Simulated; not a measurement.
**Run report: SrCo₃, single-point calculation**

SrCo₃ (P1, 4 atoms in the cell), computed with DFT PBE, scalar-relativistic, plane waves, PAW.

The structure was built on a prototype by a generator; it need not be a known phase. The run did not end well. It belongs to a series of runs on one base structure; here: all atoms moved at random (sigma 0.1 Å), cell strained at random (1 %). Figures and captions count atoms from 1; the log counts them from 0 in places.

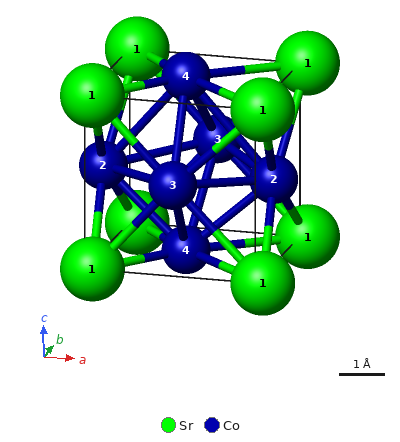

Figure 1. The structure as given in the input (ball-and-stick view of the cell of the calculation, set on other vectors, seen slightly off an axis; atoms are numbered from 1 in the order of the input). An atom can appear more than once, as a periodic image.

### What the run reported

| quantity | value |
| --- | --- |
| outcome | stopped at the time limit |
| space group (tolerance 0.01 Å) | P1 (1) |
| hardware | 2 threads of Arm Neoverse V2, 24 GiB of memory available, shared host |
| wall time | 2.4 min (CPU time 4.7 min) |
| peak memory | 1 GiB |

### What went wrong

The run was cut off by its time limit, so the output is incomplete.

### Input
```yaml
crystal:
  lattice:
    - [3.965608334, -0.0186715719, 0.0306517904]
    - [-0.0186715719, 4.044472244, 0.0004893908]
    - [0.0306517904, 0.0004893908, 4.0070450964]
  atoms:
    - { symbol: Sr, position: [0.044948959, 0.0032914916, 0.002608639] }
    - { symbol: Co, position: [-0.0267566942, 0.456223675, 0.4837587722], spin: 1.67 }
    - { symbol: Co, position: [0.5139823318, 0.5204887686, -0.0073121898], spin: 1.67 }
    - { symbol: Co, position: [0.4678254035, 0.0199960649, 0.5209447787], spin: 1.67 }
basis:
  ecutwfc: 420
  ecutrho_ratio: 4
kpoints:
  mp_grid: { grid: [8, 8, 8] }
hamiltonian:
  xc: pbe
scf:
  occupations: { method: gaussian, width: 0.05 }
output:
  forces: true
  stress: true
  eigenvalues: true
  populations: true
magnetization:
  spin_polarized: true
```

Launch command:
```bash
dft run input.yaml --threads 2 --pin off --max-ram 2662MiB --backend cpu --events-out ev --progress --plain --runs-dir out
```

### What the program printed
```
Engine: dft, aarch64-unknown-linux-gnu
Pseudopotentials: kind: paw
Pseudopotential: Sr, paw, valence charge 10, recommended cutoff 420 eV (normal), Sr.paw
Pseudopotential: Co, paw, valence charge 17, recommended cutoff 420 eV (normal), Co.paw
Functional definition: PBE
  parameter kappa = 0.804
  parameter beta = 0.06672455060314922
  exchange = pbe_x(kappa = kappa, mu = beta*pi^2/3)
  correlation = pbe_c(beta = beta)
Crystal: 4 atoms, lattice volume = 64.263 Å³
Basis set: ecut = 420 eV, 1265 PW (Γ), exchange–correlation on 54×60×54 points (8 copies of the dense FFT grid, shifted against one another)
Bands: 40, of which v1, the nominal top of the filled ones, is band 31 counted from 1 (30 counted from 0)
Symmetry: 1 space group operations
Space group: P1 (ITA 1), of the structure as read, at distance tolerance 4.0e-5 Å
Magnetic group: BNS 1.1 (UNI 1), of the structure as read, at distance tolerance 4.0e-5 Å
k-points: 260 of 512 (time reversal used)
Non-local potential: Sr, projectors of the file, l = 0: 3, l = 1: 2, l = 2: 2
Non-local potential: Co, projectors of the file, l = 0: 3, l = 1: 2, l = 2: 3, l = 3: 1
PAW form: soft (Blöchl's): semilocal exchange-correlation on the pseudo side does not see the compensation charge
PAW one-centre angular grid: Sr, 110 points (default); XC on 64 Gauss nodes
PAW one-centre angular grid: Co, 590 points (default); XC on 64 Gauss nodes
Initial density: superposition of atomic densities (chi_scale 0.1, normalization cell, long waves kept (reshape's long-wave potential 0.00 eV rms))
Starting moments: Σ|m| = 5.01 μB on 3 of 4 sites
Initial wavefunctions: pseudopotential atomic-orbital guess
Functional: x = pbe(κ = 0.804, μ = 0.2195149727645171), c = pbe(β = 0.06672455060314922)
SCF iter   1: F=—  HF=-18920.032191 eV  |F-HF|=—  |Δ(HF+E_count)|=         —  Δρ=1.02e-1 (↑5.64e-2 ↓1.02e-1)  dr2=1.22e1  dr2_m=3.78e-1  M=4.854 μB ∫|m|=5.472 μB  β_m=0.30  ethr=3.10e-3  ⟨swp⟩=7.5  Hψ=97156  notcnv=0  defer=5
Mixer restart at iter 1: flushing history
preconditioner: auto → Kerker (q_TF=auto, 2.705 Å⁻¹)  [metal: Δε(μ)=0.001 eV  Ē_g=7.707 eV  σ=0.050 eV  W_gap=0.01  n_scr=20 (ndim 8)  ℏωp=27.4 eV  f_vac=0.000  D(μ)=6.37/eV (n_scr^D=80)]
spin=Collinear: Kerker preconditioning applied to the charge; magnetization (m = ρ↑ − ρ↓) channel mixes plain (no charge-response kernel on spin).
SCF iter   2: F=—  HF=-18916.656583 eV  |F-HF|=—  |Δ(HF+E_count)|=    3.38e0  Δρ=2.99e-2 (↑1.88e-2 ↓2.99e-2)  dr2=9.92e-1  dr2_m=2.45e-1  M=4.782 μB ∫|m|=5.435 μB  β_m=0.33  ethr=3.10e-3  ⟨swp⟩=3.4  Hψ=43813  notcnv=0  defer=1410
SCF iter   3: F=—  HF=-18917.184035 eV  |F-HF|=—  |Δ(HF+E_count)|=   5.27e-1  Δρ=1.87e-2 (↑1.87e-2 ↓1.52e-2)  dr2=3.95e-1  dr2_m=8.16e-2  M=4.699 μB ∫|m|=5.361 μB  β_m=0.59  ethr=1.63e-3  ⟨swp⟩=2.0  Hψ=28081  notcnv=0  defer=1418
SCF iter   4: F=—  HF=-18918.389933 eV  |F-HF|=—  |Δ(HF+E_count)|=    1.21e0  Δρ=2.81e-2 (↑1.25e-2 ↓2.81e-2)  dr2=6.40e-1  dr2_m=5.08e-2  M=4.243 μB ∫|m|=5.037 μB  β_m=0.79  ethr=6.48e-4  ⟨swp⟩=2.1  Hψ=31974  notcnv=0  defer=1418
SCF iter   5: F=—  HF=-18918.825224 eV  |F-HF|=—  |Δ(HF+E_count)|=   4.35e-1  Δρ=8.18e-3 (↑8.18e-3 ↓7.16e-3)  dr2=2.91e-2  dr2_m=2.67e-2  M=4.162 μB ∫|m|=4.987 μB  β_m=0.71  ethr=6.48e-4  ⟨swp⟩=2.2  Hψ=32691  notcnv=0  defer=1419
SCF iter   6: F=—  HF=-18918.865387 eV  |F-HF|=—  |Δ(HF+E_count)|=   4.02e-2  Δρ=7.09e-3 (↑4.79e-3 ↓7.09e-3)  dr2=1.23e-2  dr2_m=1.58e-2  M=4.114 μB ∫|m|=4.946 μB  β_m=0.78  ethr=4.78e-5  ⟨swp⟩=2.0  Hψ=43467  notcnv=0  defer=1453
SCF iter   7: F=—  HF=-18918.864074 eV  |F-HF|=—  |Δ(HF+E_count)|=   1.31e-3  Δρ=4.97e-3 (↑2.63e-3 ↓4.97e-3)  dr2=1.14e-2  dr2_m=4.76e-3  M=4.116 μB ∫|m|=4.948 μB  β_m=0.84  ethr=2.02e-5  ⟨swp⟩=2.0  Hψ=40211  notcnv=0  defer=1453
SCF iter   8: F=—  HF=-18918.863752 eV  |F-HF|=—  |Δ(HF+E_count)|=   3.21e-4  Δρ=3.30e-3 (↑2.12e-3 ↓3.30e-3)  dr2=7.44e-4  dr2_m=4.19e-3  M=4.138 μB ∫|m|=4.966 μB  β_m=0.92  ethr=1.86e-5  ⟨swp⟩=2.0  Hψ=39516  notcnv=0  defer=1453
SCF iter   9: F=—  HF=-18918.863867 eV  |F-HF|=—  |Δ(HF+E_count)|=   1.15e-4  Δρ=9.95e-4 (↑9.95e-4 ↓7.44e-4)  dr2=1.77e-4  dr2_m=4.02e-4  M=4.132 μB ∫|m|=4.967 μB  β_m=0.96  ethr=1.22e-6  ⟨swp⟩=2.0  Hψ=28459  notcnv=0  defer=1453
SCF iter  10: F=—  HF=-18918.863895 eV  |F-HF|=—  |Δ(HF+E_count)|=   2.75e-5  Δρ=7.55e-4 (↑5.02e-4 ↓7.55e-4)  dr2=4.57e-4  dr2_m=6.02e-5  M=4.130 μB ∫|m|=4.966 μB  β_m=0.68  ethr=2.90e-7  ⟨swp⟩=2.0  Hψ=36661  notcnv=0  defer=1453
SCF iter  11: F=—  HF=-18918.863848 eV  |F-HF|=—  |Δ(HF+E_count)|=   4.64e-5  Δρ=9.33e-5 (↑3.51e-5 ↓9.33e-5)  dr2=3.53e-6  dr2_m=1.77e-6  M=4.129 μB ∫|m|=4.966 μB  β_m=0.83  ethr=2.90e-7  ⟨swp⟩=2.8  Hψ=36367  notcnv=0  defer=1453
SCF iter  12: F=—  HF=-18918.863849 eV  |F-HF|=—  |Δ(HF+E_count)|=   7.39e-7  Δρ=5.69e-5 (↑3.16e-5 ↓5.69e-5)  dr2=3.68e-6  dr2_m=2.56e-7  M=4.129 μB ∫|m|=4.966 μB  β_m=0.91  ethr=5.79e-9  ⟨swp⟩=2.0  Hψ=29249  notcnv=0  defer=1453
SCF iter  13: F=—  HF=-18918.863850 eV  |F-HF|=—  |Δ(HF+E_count)|=   6.56e-7  Δρ=2.53e-5 (↑9.78e-6 ↓2.53e-5)  dr2=6.27e-7  dr2_m=4.71e-8  M=4.129 μB ∫|m|=4.966 μB  β_m=0.96  ethr=5.79e-9  ⟨swp⟩=2.0  Hψ=27771  notcnv=0  defer=1453
SCF iter  14: F=—  HF=-18918.863850 eV  |F-HF|=—  |Δ(HF+E_count)|=   1.94e-8  Δρ=2.35e-5 (↑1.31e-5 ↓2.35e-5)  dr2=5.16e-7  dr2_m=3.90e-8  M=4.129 μB ∫|m|=4.966 μB  β_m=0.89  ethr=1.03e-9  ⟨swp⟩=2.0  Hψ=31379  notcnv=0  defer=1453
SCF iter  15: F=—  HF=-18918.863850 eV  |F-HF|=—  |Δ(HF+E_count)|=   2.66e-8  Δρ=1.50e-5 (↑4.18e-6 ↓1.50e-5)  dr2=1.76e-7  dr2_m=1.80e-8  M=4.129 μB ∫|m|=4.966 μB  β_m=0.95  ethr=8.45e-10  ⟨swp⟩=2.0  Hψ=26699  notcnv=0  defer=1453
SCF iter  16: F=—  HF=-18918.863850 eV  |F-HF|=—  |Δ(HF+E_count)|=   8.35e-9  Δρ=7.77e-6 (↑4.37e-6 ↓7.77e-6)  dr2=6.12e-8  dr2_m=4.23e-9  M=4.129 μB ∫|m|=4.966 μB  β_m=0.94  ethr=2.88e-10  ⟨swp⟩=2.0  Hψ=25718  notcnv=0  defer=1453
SCF iter  17: F=—  HF=-18918.863850 eV  |F-HF|=—  |Δ(HF+E_count)|=   3.58e-9  Δρ=3.54e-6 (↑1.77e-6 ↓3.54e-6)  dr2=1.10e-8  dr2_m=8.86e-10  M=4.129 μB ∫|m|=4.966 μB  β_m=0.90  ethr=1.00e-10  ⟨swp⟩=2.0  Hψ=27835  notcnv=0  defer=1453
```

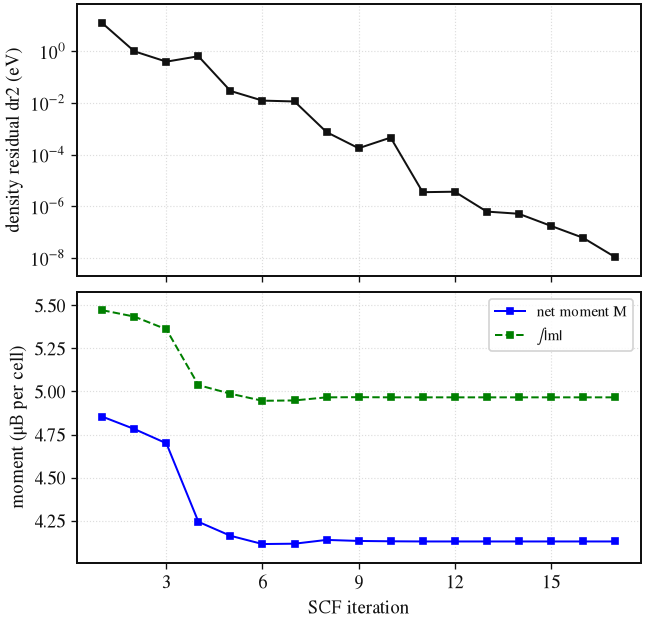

Figure 2. Convergence of the self-consistent field: density residual dr2 and magnetic moment against the SCF iteration. The run ended after 17 iterations. The net moment goes from 4.9 to 4.1 μB per cell.
